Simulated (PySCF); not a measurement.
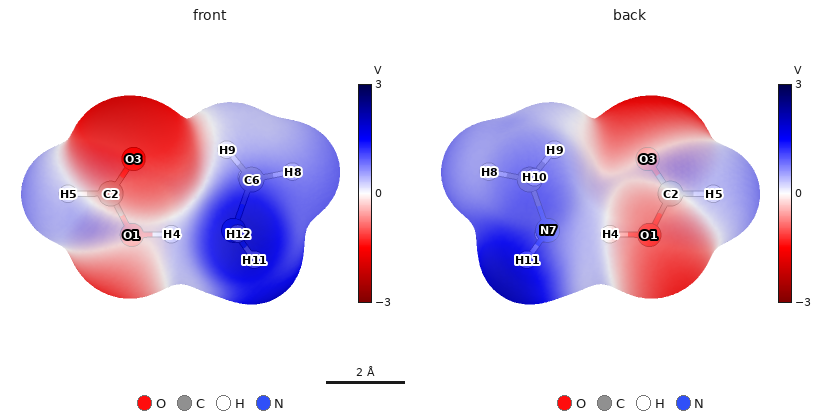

The picture shows: CH$_{2}$O$_{2}$···CH$_{5}$N (SMILES O=CO.CN). The electrostatic potential painted on the density surface at 0.002 e/bohr³, seen from the front and from behind; the colour scale runs from red (negative) to blue (positive).

Geometry: PBE0-D3(BJ)/def2-SVPD.

Theory: wB97M-D3(BJ)/def2-SVPD, SCF density, gas phase (PySCF).

| atom | x (Å) | y (Å) | z (Å) |
| --- | --- | --- | --- |
| O | 0.8292 | -0.6848 | -0.0900 |
| C | -0.2617 | -0.0806 | 0.3148 |
| O | -0.5576 | 1.0712 | 0.0976 |
| H | 1.4197 | -0.0279 | -0.6164 |
| H | -0.9092 | -0.7660 | 0.8996 |
| C | 1.4417 | 1.6784 | -2.4536 |
| N | 2.2992 | 1.0689 | -1.4398 |
| H | 1.9162 | 2.5217 | -2.9792 |
| H | 0.5223 | 2.0262 | -1.9665 |
| H | 1.1619 | 0.9186 | -3.1948 |
| H | 3.1522 | 0.6940 | -1.8450 |
| H | 2.5767 | 1.7549 | -0.7426 |

Where is the surface potential most negative and most positive?

The most negative region (about −1.9 V) lies over O3, the most positive (about +2.0 V) over H11. O3 is a likely acceptor of a hydrogen bond.

How polar is the complex by this calculation?

Its dipole moment is 3.39 D.

Timing: the PySCF run behind this (12 atoms in its input) needed 25 s on one thread of AMD EPYC 9R45, with a peak memory of 0.77 GiB. The host was shared with other jobs, which can slow a run.
